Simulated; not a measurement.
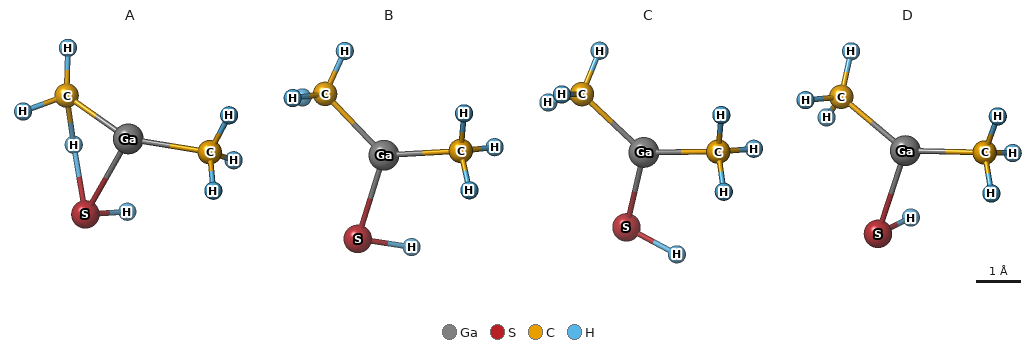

4 geometries from one relaxation of C2H7GaS (started from a transition state, displaced along its imaginary mode), in shuffled order. A ball-and-stick model, seen at a tilt.

The calculation used RKS PBE0-D4/def2-TZVP. Settings: force threshold 0.005 eV/Å; at most 200 steps.

> Order the frames from highest to lowest energy.

A, D, B, C. They are steps 0, 5, 10, 33, at +2.889 eV, +0.511 eV, +0.163 eV relative to the last. The largest move after the best rigid fit is that of an H atom, 1.41 Å. By element the largest moves are H 1.41 Å, S 0.87 Å, Ga 0.75 Å, C 0.27 Å. Near-neighbour distances that change, for instance: H–S 1.633 → 3.462 Å, C–H 1.414 → 1.090 Å, Ga–S 2.436 → 2.219 Å, C–Ga 1.878 → 1.962 Å. Bonds break, among them: H–S (1.63 → 3.46 Å). Bond angles that change, for instance: S–Ga–C 81.9° → 115.2°, C–Ga–C 153.7° → 127.6°, Ga–C–H 121.1° → 110.6°. Among other motions, groups turn about Ga–S by about 65°. Over 29 accepted moves (33 points after the start) the energy falls by 2.889 eV. Largest force component: 2.3 eV/Å at the start, 0.0033 eV/Å at the end. The line search rejected the trial steps at points 18, 20, 27, 32 of the run, counted from 0. The forces were under the threshold at step 17 (counted from 0), but the run went on from there. Cost: 63 s on 8 threads of Arm Neoverse V1 (shared host).
